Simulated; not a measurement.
# Lead, beta-Sn type under BLYP: ground state and equation of state

What does BLYP give for lead in the beta-Sn type structure? We relax it, solve it on a dense k-mesh, then scale the cell to 7 volumes from 88 to 112 % of the relaxed one and try a fit of the equation of state. Spin polarisation is left out. The k-meshes are 11×11×7 for the relaxation; 19×19×14 for the dense run; 13×13×10 for the volumes.

Method: DFT BLYP, plane waves (420 eV) with PAW, scalar-relativistic; PBE-made PAW files.

## Step 1: The starting structure

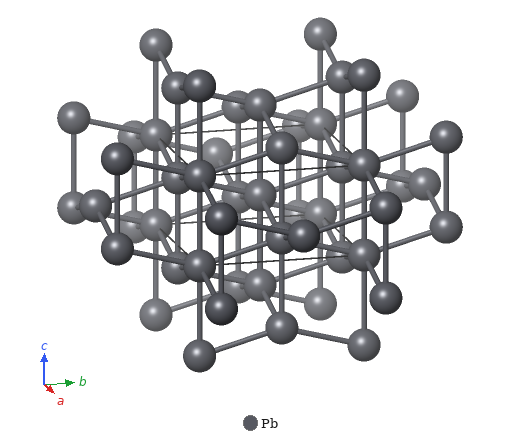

Start, viewed slightly off an axis; lead dark grey. The conventional cell is drawn; the run uses a primitive one. Any atoms on the faces are drawn again on the opposite ones, and bonded neighbours outside are added.

Structure file:

```
Pb
1.0
    -3.07811    3.07811    1.68065
     3.07811   -3.07811    1.68065
     3.07811    3.07811   -1.68065
Pb
2
Direct
  0.00000 0.00000 0.00000
  0.75000 0.25000 0.50000
```

## Step 2: Relaxation of the cell

Contents of input.yaml:

```yaml
crystal:
  lattice:
    - [-3.078113441, 3.078113441, 1.6806499388]
    - [3.078113441, -3.078113441, 1.6806499388]
    - [3.078113441, 3.078113441, -1.6806499388]
  atoms:
    - { symbol: Pb, position: [0.0, 0.0, 0.0] }
    - { symbol: Pb, position: [0.75, 0.25, 0.5] }
hamiltonian:
  xc: blyp
  pseudopotentials:
    kind: paw
    paw:
      Pb: "pseudopotentials/Pb.paw"
basis:
  ecutwfc: 420
  fft_grid_basis: typed
kpoints:
  mp_grid: { grid: [11, 11, 7], shift: [0, 0, 0] }
magnetization:
  spin_polarized: false
scf:
  occupations: { method: fermi_dirac, width: 0.1 }
relax:
  max_steps: 60
  f_tol: 0.01
  cell: {}
```

What it wrote:

```text
Warning: crystal.symmetry: narrowed to the stabiliser of the k-point mesh — unitary ops 16 → 4; excluded 12 operations that carry a point of the 11×11×7 mesh (shift [0, 0, 0]) off the mesh (the run samples exactly the mesh kpoints.mp_grid names, as under crystal.symmetry.detect: false, and its converged state has the mesh's symmetry, not the crystal's; ε∞, the Born charges and the force constants of a linear response (`dielectric:` by the response, `phonons.method: dfpt`) are averaged over those of the crystal's operations that the state keeps within a tolerance, where `mesh_tensors`, `unaveraged_element` or `gamma_mean_max_change_ev_ang2` stands beside them; a row that `dielectric.field_direction` solves alone is averaged likewise, with nothing beside; a Γ-centred mesh of equal divisions is mapped onto itself by every operation and keeps the whole group, as does a half-shifted one under kpoints.further_shifts: images)
Warning: RAYON_NUM_THREADS=2 ignored (pool sized by the plan → 2); use --threads N
Engine: dft, aarch64-unknown-linux-gnu
Pseudopotentials: kind: paw
Pseudopotential: Pb, paw, valence charge 14, recommended cutoff 420 eV (normal), <dir>
Functional definition: BLYP
  parameter beta = 0.0042
  parameter a = 0.04918
  parameter b = 0.132
  parameter c = 0.2533
  parameter d = 0.349
  exchange = b88_x(beta = beta)
  correlation = lyp_c(a = a, b = b, c = c, d = d)
Crystal: 2 atoms, lattice volume = 63.695 Å³
Basis set: ecut = 420 eV, 1269 PW (Γ), exchange–correlation on 64×64×64 points (8 copies of the dense FFT grid, shifted against one another)
Bands: 18, of which v1, the nominal top of the filled ones, is band 14 counted from 1 (13 counted from 0)
Symmetry: 4 space group operations
k-points: 234 of 847
Non-local potential: Pb, projectors of the file, l = 0: 2, l = 1: 2, l = 2: 2, l = 3: 2
PAW form: soft (Blöchl's): semilocal exchange-correlation on the pseudo side does not see the compensation charge
PAW frozen core: Pb, regenerated for the run's functional, and the local potential with it (the file was generated under x = pbe(κ = 0.804, μ = 0.2195149727645171), c = pbe(β = 0.06672455060314922))
PAW one-centre angular grid: Pb, 590 points (default); XC on 64 Gauss nodes
Initial density: superposition of atomic densities (neutral atoms: chi_scale 0, normalization atom), corrected by the library's trained network
Initial wavefunctions: pseudopotential atomic-orbital guess
Functional: x = b88, c = lyp
SCF iter   1: F=—  HF=-23869.025217 eV  |F-HF|=—  |Δ(HF+E_count)|=         —  Δρ=5.36e-3  dr2=1.49e-2  ethr=1.77e-3  ⟨swp⟩=6.0  Hψ=20906  notcnv=0
preconditioner: auto → Kerker (q_TF=auto, 2.379 Å⁻¹)  [metal: Δε(μ)=0.032 eV  Ē_g=16.929 eV  σ=0.100 eV  W_gap=0.08  n_scr=16 (ndim 8)  ℏωp=24.6 eV  f_vac=0.000  D(μ)=1.19/eV (n_scr^D=4)]
SCF iter   2: F=—  HF=-23869.022108 eV  |F-HF|=—  |Δ(HF+E_count)|=   3.11e-3  Δρ=3.36e-3  dr2=6.87e-3  ethr=5.32e-5  ⟨swp⟩=1.0  Hψ=6093  notcnv=0
SCF iter   3: F=—  HF=-23869.022110 eV  |F-HF|=—  |Δ(HF+E_count)|=   2.49e-6  Δρ=9.09e-4  dr2=7.30e-4  ethr=2.45e-5  ⟨swp⟩=2.0  Hψ=7506  notcnv=0
SCF iter   4: F=—  HF=-23869.022324 eV  |F-HF|=—  |Δ(HF+E_count)|=   2.14e-4  Δρ=1.12e-3  dr2=5.38e-4  ethr=2.61e-6  ⟨swp⟩=2.0  Hψ=7516  notcnv=0
SCF iter   5: F=—  HF=-23869.022097 eV  |F-HF|=—  |Δ(HF+E_count)|=   2.27e-4  Δρ=2.50e-4  dr2=2.87e-5  ethr=1.92e-6  ⟨swp⟩=2.0  Hψ=7020  notcnv=0
SCF iter   6: F=—  HF=-23869.022094 eV  |F-HF|=—  |Δ(HF+E_count)|=   3.28e-6  Δρ=4.62e-5  dr2=1.11e-6  ethr=1.03e-7  ⟨swp⟩=2.0  Hψ=7431  notcnv=0
SCF iter   7: F=-23869.022094 eV  HF=-23869.022094 eV  |F-HF|=1.50e-9  |Δ(HF+E_count)|=   2.69e-7  Δρ=5.62e-6  dr2=2.82e-8  ethr=3.57e-10  ⟨swp⟩=3.1  Hψ=18018  notcnv=0
SCF 1 converged in 7 iterations: F = -23869.022094 eV  dr2 = 2.82e-8
relax step   1: F+E_penalty+E_count = -23869.02209408 eV  Δ(F+E_penalty+E_count) = +0.000e0 eV  max|allowed force component| = 5.123e-3 eV/Å  Δτ_max = 0.0000 Å  P = +5.212 GPa  Ω = 63.695 Å³  (7 SCF iters, dr2 threshold 1.00e-7 eV, accepted)
[... from here on, the SCF cycles and remarks between the steps are left out ...]
relax step   2: F+E_penalty+E_count = -23869.15002423 eV  Δ(F+E_penalty+E_count) = -1.279e-1 eV  max|allowed force component| = 1.389e-3 eV/Å  Δτ_max = 0.0006 Å  P = +0.223 GPa  Ω = 72.074 Å³  energy of the carried Pulay correction = -1.034e-3 eV  (6 SCF iters, dr2 threshold 2.00e-7 eV, accepted)
relax step   3: F+E_penalty+E_count = -23869.15049476 eV  Δ(F+E_penalty+E_count) = -4.705e-4 eV  max|allowed force component| = 2.979e-3 eV/Å  Δτ_max = 0.0007 Å  P = +0.047 GPa  Ω = 72.503 Å³  energy of the carried Pulay correction = -1.082e-3 eV  (4 SCF iters, dr2 threshold 2.00e-7 eV, accepted)
relax step   4: F+E_penalty+E_count = -23869.15099269 eV  Δ(F+E_penalty+E_count) = -4.979e-4 eV  max|allowed force component| = 4.809e-3 eV/Å  Δτ_max = 0.0116 Å  P = -0.012 GPa  Ω = 72.647 Å³  energy of the carried Pulay correction = -1.097e-3 eV  (5 SCF iters, dr2 threshold 4.59e-8 eV, accepted)
relax step   5: F+E_penalty+E_count = -23869.15195612 eV  Δ(F+E_penalty+E_count) = -9.634e-4 eV  max|allowed force component| = 1.535e-2 eV/Å  Δτ_max = 0.0345 Å  P = -0.036 GPa  Ω = 72.824 Å³  energy of the carried Pulay correction = -1.116e-3 eV  (7 SCF iters, dr2 threshold 3.24e-8 eV, accepted)
relax step   6: F+E_penalty+E_count = -23869.15766574 eV  Δ(F+E_penalty+E_count) = -5.710e-3 eV  max|allowed force component| = 5.408e-3 eV/Å  Δτ_max = 0.0305 Å  P = +0.008 GPa  Ω = 72.983 Å³  energy of the carried Pulay correction = -1.133e-3 eV  (6 SCF iters, dr2 threshold 2.00e-7 eV, accepted)
relax step   7: F+E_penalty+E_count = -23869.17007025 eV  Δ(F+E_penalty+E_count) = -1.240e-2 eV  max|allowed force component| = 3.753e-2 eV/Å  Δτ_max = 0.0549 Å  P = +0.120 GPa  Ω = 72.986 Å³  energy of the carried Pulay correction = -1.132e-3 eV  (6 SCF iters, dr2 threshold 2.00e-7 eV, accepted)
relax step   8: F+E_penalty+E_count = -23869.18584386 eV  Δ(F+E_penalty+E_count) = -1.577e-2 eV  max|allowed force component| = 3.183e-2 eV/Å  Δτ_max = 0.0317 Å  P = -0.075 GPa  Ω = 72.887 Å³  energy of the carried Pulay correction = -1.121e-3 eV  (6 SCF iters, dr2 threshold 2.00e-7 eV, accepted)
relax step   9: F+E_penalty+E_count = -23869.20341854 eV  Δ(F+E_penalty+E_count) = -1.757e-2 eV  max|allowed force component| = 1.619e-2 eV/Å  Δτ_max = 0.0142 Å  P = +0.382 GPa  Ω = 71.866 Å³  energy of the carried Pulay correction = -1.008e-3 eV  (5 SCF iters, dr2 threshold 2.00e-7 eV, accepted)
relax step  10: F+E_penalty+E_count = -23869.20892301 eV  Δ(F+E_penalty+E_count) = -5.504e-3 eV  max|allowed force component| = 1.069e-1 eV/Å  Δτ_max = 0.0350 Å  P = +0.841 GPa  Ω = 71.646 Å³  energy of the carried Pulay correction = -9.839e-4 eV  (6 SCF iters, dr2 threshold 2.00e-7 eV, accepted)
relax step  11: F+E_penalty+E_count = -23869.20689239 eV  Δ(F+E_penalty+E_count) = +2.031e-3 eV  max|allowed force component| = 1.524e-1 eV/Å  Δτ_max = 0.0805 Å  P = -1.002 GPa  Ω = 74.205 Å³  energy of the carried Pulay correction = -1.264e-3 eV  (6 SCF iters, dr2 threshold 2.00e-7 eV, rejected (line search))
relax step  12: F+E_penalty+E_count = -23869.22117347 eV  Δ(F+E_penalty+E_count) = -1.225e-2 eV  max|allowed force component| = 8.335e-3 eV/Å  Δτ_max = 0.0314 Å  P = +0.019 GPa  Ω = 72.821 Å³  energy of the carried Pulay correction = -1.115e-3 eV  (10 SCF iters, accepted)
relax step  13: F+E_penalty+E_count = -23869.22803525 eV  Δ(F+E_penalty+E_count) = -6.862e-3 eV  max|allowed force component| = 2.227e-3 eV/Å  Δτ_max = 0.0017 Å  P = -0.088 GPa  Ω = 72.843 Å³  energy of the carried Pulay correction = -1.117e-3 eV  (5 SCF iters, dr2 threshold 2.00e-7 eV, accepted)
relax step  14: F+E_penalty+E_count = -23869.23209216 eV  Δ(F+E_penalty+E_count) = -4.057e-3 eV  max|allowed force component| = 5.019e-3 eV/Å  Δτ_max = 0.0108 Å  P = -0.076 GPa  Ω = 72.160 Å³  energy of the carried Pulay correction = -1.043e-3 eV  (4 SCF iters, dr2 threshold 2.00e-7 eV, accepted)
relax step  15: F+E_penalty+E_count = -23869.21234128 eV  Δ(F+E_penalty+E_count) = +1.975e-2 eV  max|allowed force component| = 8.996e-2 eV/Å  Δτ_max = 0.0276 Å  P = +1.224 GPa  Ω = 69.989 Å³  energy of the carried Pulay correction = -7.999e-4 eV  (5 SCF iters, dr2 threshold 1.90e-7 eV, rejected (line search))
relax step  16: F+E_penalty+E_count = -23869.23259215 eV  Δ(F+E_penalty+E_count) = -5.000e-4 eV  max|allowed force component| = 1.314e-2 eV/Å  Δτ_max = 0.0055 Å  P = +0.006 GPa  Ω = 72.483 Å³  energy of the carried Pulay correction = -1.080e-3 eV  (9 SCF iters, accepted)
relax step  17: F+E_penalty+E_count = -23869.23251948 eV  Δ(F+E_penalty+E_count) = +7.267e-5 eV  max|allowed force component| = 1.234e-4 eV/Å  Δτ_max = 0.0106 Å  P = +0.204 GPa  Ω = 71.779 Å³  energy of the carried Pulay correction = -1.001e-3 eV  (5 SCF iters, dr2 threshold 6.17e-8 eV, rejected (line search))
relax step  18: F+E_penalty+E_count = -23869.23309100 eV  Δ(F+E_penalty+E_count) = -4.988e-4 eV  max|allowed force component| = 1.345e-2 eV/Å  Δτ_max = 0.0098 Å  P = -0.090 GPa  Ω = 72.375 Å³  energy of the carried Pulay correction = -1.068e-3 eV  (8 SCF iters, accepted)
relax step  19: F+E_penalty+E_count = -23869.23245672 eV  Δ(F+E_penalty+E_count) = +6.343e-4 eV  max|allowed force component| = 2.650e-2 eV/Å  Δτ_max = 0.0079 Å  P = +0.197 GPa  Ω = 71.822 Å³  energy of the carried Pulay correction = -1.006e-3 eV  (6 SCF iters, dr2 threshold 3.16e-8 eV, rejected (line search))
relax step  20: F+E_penalty+E_count = -23869.23323145 eV  Δ(F+E_penalty+E_count) = -1.404e-4 eV  max|allowed force component| = 3.944e-4 eV/Å  Δτ_max = 0.0033 Å  P = +0.017 GPa  Ω = 72.197 Å³  energy of the carried Pulay correction = -1.048e-3 eV  (8 SCF iters, accepted)
relax step  21: F+E_penalty+E_count = -23869.25302436 eV  Δ(F+E_penalty+E_count) = -1.979e-2 eV  max|allowed force component| = 8.368e-4 eV/Å  Δτ_max = 0.0000 Å  P = +0.564 GPa  Ω = 72.197 Å³  stress off target by 1.02e0 GPa  SCF on the basis re-selected at this cell (its energy is not comparable with the rows above)  (7 SCF iters)
relax step  22: F+E_penalty+E_count = -23869.25595625 eV  Δ(F+E_penalty+E_count) = -2.932e-3 eV  max|allowed force component| = 1.106e-3 eV/Å  Δτ_max = 0.0024 Å  P = +0.462 GPa  Ω = 72.468 Å³  energy of the carried Pulay correction = -3.262e-5 eV  (4 SCF iters, dr2 threshold 2.00e-7 eV, accepted)
relax step  23: F+E_penalty+E_count = -23869.25924419 eV  Δ(F+E_penalty+E_count) = -3.288e-3 eV  max|allowed force component| = 4.496e-3 eV/Å  Δτ_max = 0.0028 Å  P = +0.251 GPa  Ω = 73.025 Å³  energy of the carried Pulay correction = -9.870e-5 eV  (4 SCF iters, dr2 threshold 2.00e-7 eV, accepted)
relax step  24: F+E_penalty+E_count = -23869.26245060 eV  Δ(F+E_penalty+E_count) = -3.206e-3 eV  max|allowed force component| = 1.394e-4 eV/Å  Δτ_max = 0.0051 Å  P = +0.110 GPa  Ω = 73.502 Å³  energy of the carried Pulay correction = -1.543e-4 eV  (5 SCF iters, dr2 threshold 2.00e-7 eV, accepted)
relax step  25: F+E_penalty+E_count = -23869.26370351 eV  Δ(F+E_penalty+E_count) = -1.253e-3 eV  max|allowed force component| = 1.209e-2 eV/Å  Δτ_max = 0.0024 Å  P = +0.315 GPa  Ω = 73.115 Å³  energy of the carried Pulay correction = -1.076e-4 eV  (5 SCF iters, dr2 threshold 2.00e-7 eV, accepted)
relax step  26: F+E_penalty+E_count = -23869.26445470 eV  Δ(F+E_penalty+E_count) = -7.512e-4 eV  max|allowed force component| = 1.839e-3 eV/Å  Δτ_max = 0.0004 Å  P = +0.002 GPa  Ω = 73.865 Å³  energy of the carried Pulay correction = -1.951e-4 eV  (4 SCF iters, dr2 threshold 2.00e-7 eV, accepted)
relax step  27: F+E_penalty+E_count = -23869.26469088 eV  Δ(F+E_penalty+E_count) = -2.362e-4 eV  max|allowed force component| = 1.800e-3 eV/Å  Δτ_max = 0.0000 Å  P = +0.000 GPa  Ω = 73.865 Å³  stress off target by 1.86e-2 GPa  SCF on the basis re-selected at this cell (its energy is not comparable with the rows above)  (6 SCF iters)
basis re-selected at this cell: Δ(F+E_penalty+E_count) = -2.362e-4 eV, ΔP = -0.002 GPa vs the last step (what re-selecting the basis moved, of the pressure what is left beyond the Pulay correction that the steps carried, after the strain that the cell walked since its last selection, with what the two solves' SCF thresholds leave and, on support functions, any second-order correction that the steps lacked; it is no measure of the basis error at this ecutwfc). This SCF's stress stands 1.86e-2 GPa from its target on what of the cell is left free (relax.cell.stress_tol is 5.00e-2 GPa) and its largest allowed force component is 1.80e-3 eV/Å (relax.f_tol is 1.00e-2 eV/Å): within both
SCF converged after 6 iterations
Free energy (F): -23869.264691 eV
Harris-Foulkes:  -23869.264691 eV  (|F-HF|=3.64e-12)
Internal energy: -23869.224449 eV  (E = F + TS)
E sigma→0 (E₀):  -23869.244570 eV
Entropy (-TS):   -0.040242 eV (-20.121 meV/atom)
Fermi energy:    8.769409 eV
--- Per-component energies (eV) ---
  E_band       = -133.975318
  E_kinetic    = 576.817432
  E_local      = -2357.789742  (includes V_loc(G=0)·N_el)
  E_nonlocal   = 693.703996
  E_hartree    = 936.646639
  E_xc         = -435.690305
  E_vxc        = -257.751040  (∫ρ·V_xc dr)
  E_paw        = -20870.680256  (= ΣΔE_a)
  E_vpaw       = -662.249322  (= ΣTr[D̂ρ^β])
  E_aug_tail   = 0.000098  (compensation charges beyond the density's cutoff)
  E_ewald      = -2412.003558
  E_core_change = -0.228752  (= ΣΔE_core)
  E_smearing   = -0.040242  (= −TS)
  E_closure    = -0.000000  (closes the sum)
  Σ components = -23869.264691   (vs F -23869.264691, Δ=0.00e0)
--- Forces (eV/Å), atoms counted from 1 ---
  atom   1  Pb    -0.00179965     0.00179965    -0.00000000
  atom   2  Pb     0.00179965    -0.00179965     0.00000000
  max |Σ_I F_I| component: 0.00e0 eV/Å
--- Stress (GPa, compression-positive) ---
       -0.005768      -0.007826       0.008812
       -0.007826      -0.005768       0.008812
        0.008812       0.008812       0.012757
  P = ⅓ Tr σ = 0.0004 GPa (0.004 kbar)
--- Relaxed structure (25 steps of the walk, 21 accepted, 2 SCFs on fresh bases) ---
  F+E_penalty+E_count = -23869.26469088 eV   max|allowed force component| = 1.800e-3 eV/Å   (the final SCF, on the basis selected at the relaxed cell)
  cell:  # Å, volume = 73.8648 Å³
    - [-4.058775577782466, 3.6241772553681404, 1.7856956555360668]
    - [3.6241772553681404, -4.058775577782466, 1.7856956555360668]
    - [3.0061385340219857, 3.0061385340219857, -2.581663278998897]
  atoms:
    - { symbol: Pb, position: [-0.017497371630347917, 0.017497371630347924, 3.3126133246070356e-18] }
    - { symbol: Pb, position: [0.7674973716303481, 0.23250262836965213, 0.5000000000000002] }
```

Run time: 2.4 min. Hardware: 2 threads of Arm Neoverse V2, shared host; peak memory 0.55 GiB.

The steps of the relaxation:

```
step  energy change (meV/atom)  largest force (eV/Å)  pressure (GPa)  volume (Å³/atom)  accepted
   1                      0.00                0.0051            5.21            31.848       yes
   2                    -63.97                0.0014            0.22            36.037       yes
   3                    -64.20                0.0030            0.05            36.251       yes
   4                    -64.45                0.0048           -0.01            36.323       yes
   5                    -64.93                0.0154           -0.04            36.412       yes
   6                    -67.79                0.0054            0.01            36.492       yes
   7                    -73.99                0.0375            0.12            36.493       yes
   8                    -81.87                0.0318           -0.07            36.443       yes
   9                    -90.66                0.0162            0.38            35.933       yes
  10                    -93.41                0.1069            0.84            35.823       yes
  11                    -92.40                0.1524           -1.00            37.103        no
  12                    -99.54                0.0083            0.02            36.410       yes
  13                   -102.97                0.0022           -0.09            36.421       yes
  14                   -105.00                0.0050           -0.08            36.080       yes
  15                    -95.12                0.0900            1.22            34.994        no
  16                   -105.25                0.0131            0.01            36.242       yes
  17                   -105.21                0.0001            0.20            35.889        no
  18                   -105.50                0.0134           -0.09            36.188       yes
  19                   -105.18                0.0265            0.20            35.911        no
  20                   -105.57                0.0004            0.02            36.098       yes
  21                   -115.47                0.0008            0.56            36.098       yes
  22                   -116.93                0.0011            0.46            36.234       yes
  23                   -118.58                0.0045            0.25            36.513       yes
  24                   -120.18                0.0001            0.11            36.751       yes
  25                   -120.80                0.0121            0.31            36.558       yes
  26                   -121.18                0.0018            0.00            36.932       yes
  27                   -121.30                0.0018            0.00            36.932       yes
```

Steps that repeat a cell are solved on a basis chosen anew, so their changes of energy are no gain of the relaxation.

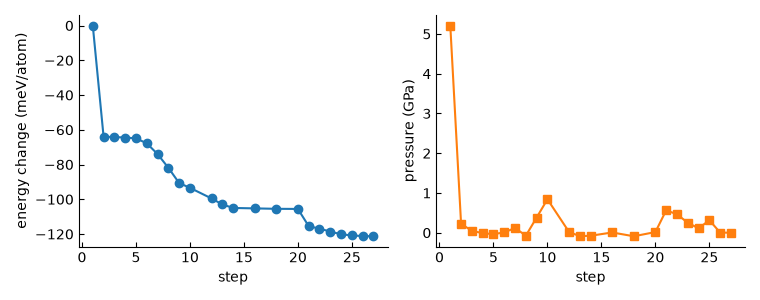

Energy and pressure over the accepted steps.

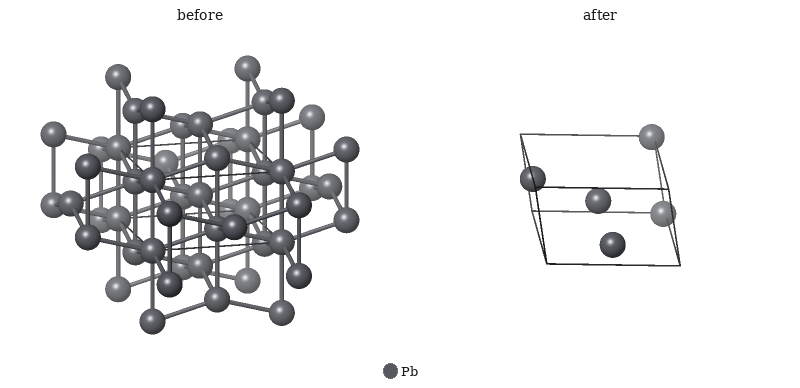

Before and after, at one scale. The cells drawn are those of the first picture.

The cell of the run, before and after:

|  | before | after | change |
| --- | --- | --- | --- |
| a (Å) | 4.666 | 5.727 | +22.7 % |
| b (Å) | 4.666 | 5.727 | +22.7 % |
| c (Å) | 4.666 | 4.974 | +6.6 % |
| α (°) | 97.45 | 101.99 | +4.7 % |
| β (°) | 97.45 | 101.99 | +4.7 % |
| γ (°) | 137.78 | 143.11 | +3.9 % |
| volume (Å³/atom) | 31.848 | 36.932 | +16.0 % |
| shortest distance (Å) | 3.191 | 3.412 | +6.9 % |
| space group (spins left aside) | I4_1/amd | C2/c | changed |

## Step 3: Single point on a dense mesh

Contents of input.yaml:

```yaml
crystal:
  lattice:
    - [-4.0587755778, 3.6241772554, 1.7856956555]
    - [3.6241772554, -4.0587755778, 1.7856956555]
    - [3.006138534, 3.006138534, -2.581663279]
  atoms:
    - { symbol: Pb, position: [0.9825026284, 0.0174973716, 0.0] }
    - { symbol: Pb, position: [0.7674973716, 0.2325026284, 0.5] }
hamiltonian:
  xc: blyp
  pseudopotentials:
    kind: paw
    paw:
      Pb: "pseudopotentials/Pb.paw"
basis:
  ecutwfc: 420
  fft_grid_basis: typed
kpoints:
  mp_grid: { grid: [19, 19, 14], shift: [0, 0, 0] }
magnetization:
  spin_polarized: false
scf:
  occupations: { method: fermi_dirac, width: 0.1 }
```

What it wrote (excerpt; [...] marks lines left out):

```text
Warning: RAYON_NUM_THREADS=2 ignored (pool sized by the plan → 2); use --threads N
[...]
[... 3 set-up lines as earlier in the session ...]
[...]
Crystal: 2 atoms, lattice volume = 73.865 Å³
Basis set: ecut = 420 eV, 1451 PW (Γ), exchange–correlation on 80×80×72 points (8 copies of the dense FFT grid, shifted against one another)
Bands: 18, of which v1, the nominal top of the filled ones, is band 14 counted from 1 (13 counted from 0)
[... 1 set-up line as earlier in the session ...]
Space group: C2/c (ITA 15), of the structure as read, at distance tolerance 4.2e-5 Å
k-points: 1340 of 5054
[...]
SCF iter   1: F=—  HF=-23869.269658 eV  |F-HF|=—  |Δ(HF+E_count)|=         —  Δρ=5.13e-3  dr2=1.47e-2  ethr=1.77e-3  ⟨swp⟩=6.0  Hψ=117194  notcnv=0
[...]
SCF iter   8: F=-23869.266668 eV  HF=-23869.266668 eV  |F-HF|=2.82e-9  |Δ(HF+E_count)|=   2.06e-8  Δρ=4.66e-6  dr2=2.21e-8  ethr=3.57e-10  ⟨swp⟩=2.7  Hψ=49815  notcnv=0
[...]
SCF converged after 8 iterations
Free energy (F): -23869.266668 eV
[...]
E sigma→0 (E₀):  -23869.247173 eV
Entropy (-TS):   -0.038989 eV (-19.495 meV/atom)
Fermi energy:    8.744665 eV
[...]
```

Wall time 35 s (2 threads of Arm Neoverse V2, shared host); peak memory 1.4 GiB.

[end of part 1 of 2]
